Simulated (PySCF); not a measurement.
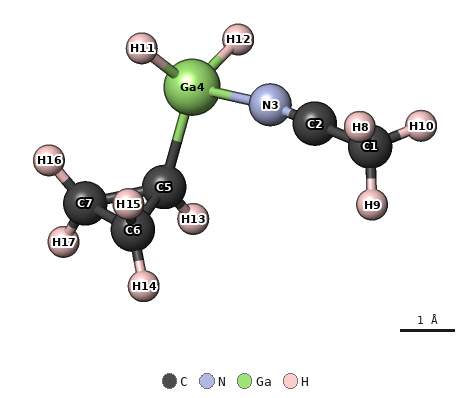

Figure 1. The input geometry (ball-and-stick view, seen at a tilt; atoms are numbered from 1 in the order of the input). Sticks mark near contacts.

## NMR shielding calculation, with input and output: C$_{5}$H$_{10}$GaN

The run: NMR shielding calculation of C$_{5}$H$_{10}$GaN, SMILES CC#[N+][GaH2-][CH]1CC1. Method and program: GIAO LDA/6-31G NMR shielding, non-relativistic, gas phase (PySCF 2.14.0).

The geometry comes from this level: GFN2-xTB. Figures and captions count atoms from 1; the log counts them from 0 in places.

**Input**
```
{"job": {"kind": "nmr", "xc": "LDA", "basis": "6-31G", "pop": false}, "charge": 0, "multiplicity": 1}
C      3.526496     0.437509     0.093994
C      2.172744     0.479996    -0.347637
N      1.083548     0.519608    -0.707836
Ga    -0.872160     0.339945    -1.162112
C     -1.486549    -0.892519     0.285800
C     -1.385055    -0.335260     1.688577
C     -2.721144    -0.460259     1.045781
H      3.855490     1.442015     0.360599
H      3.605693    -0.212967     0.965261
H      4.158655     0.050473    -0.705235
H     -1.216558     1.829244    -0.952047
H     -0.622831    -0.109998    -2.619321
H     -1.364405    -1.975069     0.225996
H     -1.141786    -1.004002     2.503705
H     -0.983867     0.666785     1.812036
H     -3.216377     0.455976     0.739444
H     -3.398891    -1.219446     1.412546
```

The first line tells a small driver script what to run in PySCF; the rest is the geometry in Å.

Command:
```bash
OMP_NUM_THREADS=1 python <driver script> task.json out
```

**The program's output**
```
coarse grid: 63160 points
cycle   1  E = -2170.2356376180  dE =  2.288e-01  |g| = 6.854e-01  |ddm| = 3.973e+00
cycle   2  E = -2169.7655175707  dE =  4.701e-01  |g| = 1.509e+00  |ddm| = 2.237e+00
cycle   3  E = -2170.3240414676  dE = -5.585e-01  |g| = 4.200e-01  |ddm| = 1.666e+00
cycle   4  E = -2170.3605898249  dE = -3.655e-02  |g| = 1.081e-01  |ddm| = 3.693e-01
cycle   5  E = -2170.3630639019  dE = -2.474e-03  |g| = 4.547e-02  |ddm| = 1.590e-01
cycle   6  E = -2170.3636053960  dE = -5.415e-04  |g| = 1.024e-02  |ddm| = 5.263e-02
cycle   7  E = -2170.3636351576  dE = -2.976e-05  |g| = 2.723e-03  |ddm| = 1.543e-02
cycle   8  E = -2170.3636372481  dE = -2.090e-06  |g| = 5.172e-04  |ddm| = 3.860e-03
final grid: 134048 points
cycle   9  E = -2170.3636193651  dE =  7.641e-08  |g| = 8.847e-04  |ddm| = 2.050e-03
cycle  10  E = -2170.3636183609  dE =  1.004e-06  |g| = 2.290e-03  |ddm| = 2.657e-03
cycle  11  E = -2170.3636194861  dE = -1.125e-06  |g| = 5.849e-04  |ddm| = 1.880e-03
cycle  12  E = -2170.3636195610  dE = -7.498e-08  |g| = 4.113e-05  |ddm| = 4.517e-04
cycle  13  E = -2170.3636195616  dE = -5.657e-10  |g| = 1.097e-05  |ddm| = 6.478e-05
```

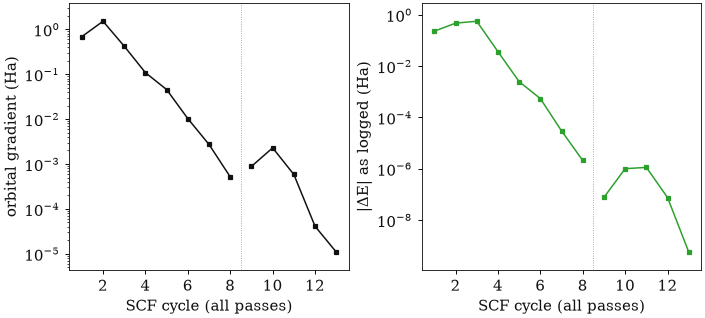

Figure 2. Convergence of the self-consistent field: orbital gradient and size of the energy change against the SCF cycle. The dotted line marks the change from a coarse to the final integration grid. The first 8 cycles use a coarse grid, the final grid takes over at cycle 9, and the field converges after 13 cycles in all.

```
converged SCF energy = -2170.3636195616

GIAO shielding tensors (ppm)
atom      isotropic    diamagn.    paramagn.     s11        s22        s33       span
  0 C      199.558     252.597     -53.039    190.829    190.970    216.875     26.046
  1 C       83.067     272.276    -189.209     -7.403     -6.098    262.703    270.106
  2 N       44.249     328.584    -284.335    -98.016    -92.722    323.484    421.499
  3 Ga    1777.688    2628.558    -850.870   1665.515   1764.417   1903.131    237.616
  4 C      193.570     239.017     -45.447    156.229    194.114    230.367     74.139
  5 C      193.555     251.053     -57.497    163.227    191.001    226.438     63.211
  6 C      192.461     258.628     -66.167    163.245    189.863    224.277     61.032
  7 H       30.257      27.635       2.621     25.204     28.248     37.318     12.115
  8 H       30.198      29.668       0.531     24.817     29.114     36.664     11.847
  9 H       30.252      27.192       3.060     25.063     28.243     37.449     12.386
 10 H       27.913      30.120      -2.207     21.315     24.254     38.171     16.857
 11 H       26.991      29.148      -2.157     19.335     23.236     38.401     19.066
 12 H       32.363      30.087       2.277     25.473     28.801     42.816     17.343
 13 H       31.893      31.344       0.549     26.146     27.984     41.549     15.403
 14 H       31.914      31.697       0.217     25.642     30.253     39.848     14.206
 15 H       31.750      31.380       0.371     24.604     30.318     40.329     15.725
 16 H       31.766      31.551       0.215     25.635     27.773     41.890     16.254
```

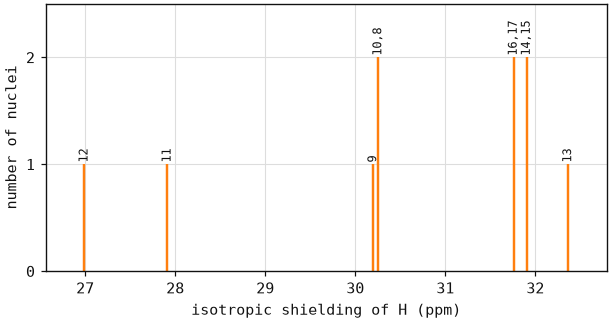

Figure 3. Isotropic shieldings of the hydrogen nuclei in this fixed geometry, labelled by atom number; shielding grows to the right, so chemical shift grows to the left. The least shielded is H12 (27.0 ppm), the most shielded H13 (32.4 ppm).

**Summary**

- outcome: converged
- total energy: −2170.363620 hartree
- HOMO: −5.33 eV
- LUMO: −1.51 eV
- dipole moment: 7.33 D
- isotropic shielding, C: 83.1 to 199.6 ppm
- isotropic shielding, N: 44.2 ppm
- isotropic shielding, Ga: 1777.7 ppm
- isotropic shielding, H: 27.0 to 32.4 ppm
- hardware: 1 CPU thread, shared host
- wall time: 15 s
- peak memory: 0.63 GiB

Settings chosen away from the usual ones: LDA/6-31G. Spin–orbit coupling is left out, which matters for the heavy atoms.

Hardware used: one thread of Intel Xeon Platinum 8488C. The machine was shared with other jobs.
